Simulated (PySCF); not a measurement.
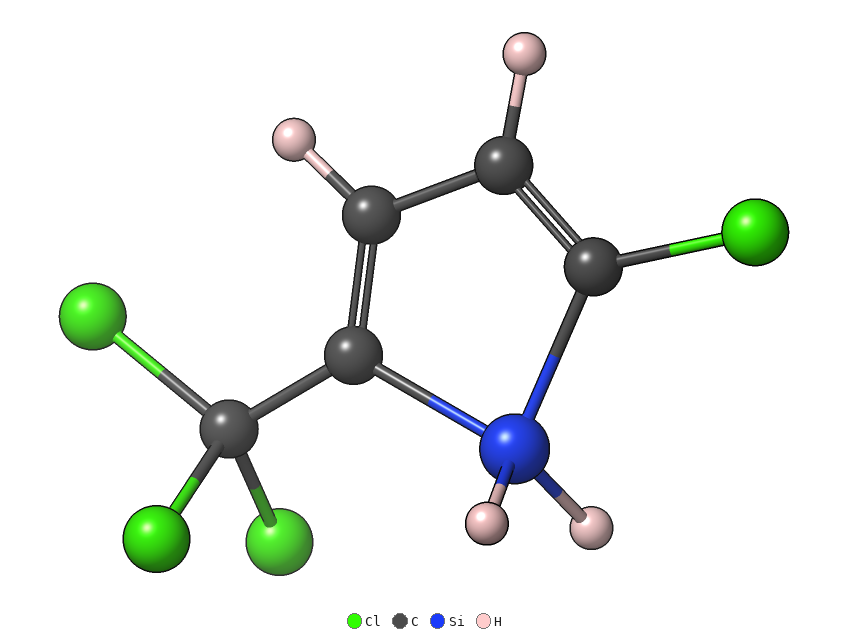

The computed structure is the end point of a GFN2-xTB optimisation. No frequency run is at hand to confirm it as a minimum. Level of theory: PBE0/pcSseg-1, gas phase (PySCF 2.14.0).

What does the calculation give?

The species is C₅H₄Cl₄Si (`ClC1=CC=C(C(Cl)(Cl)Cl)[SiH2]1`).
- dipole moment: 1.31 D
- HOMO energy (Kohn–Sham orbital): −7.05 eV
- LUMO energy (Kohn–Sham orbital): −2.44 eV
- HOMO–LUMO gap: 4.61 eV

The geometry is semi-empirical. Around Si such bond lengths and angles can be off by a tenth of an ångström or more and by several degrees, and values that hang on the shape move with them.

Run time: the PBE0/pcSseg-1 NMR shielding run behind this (14 atoms in its input) took 56 s of wall time on one thread of Arm Neoverse V2, with a peak memory of 1 GiB. The host was shared with other jobs, which can slow a run.
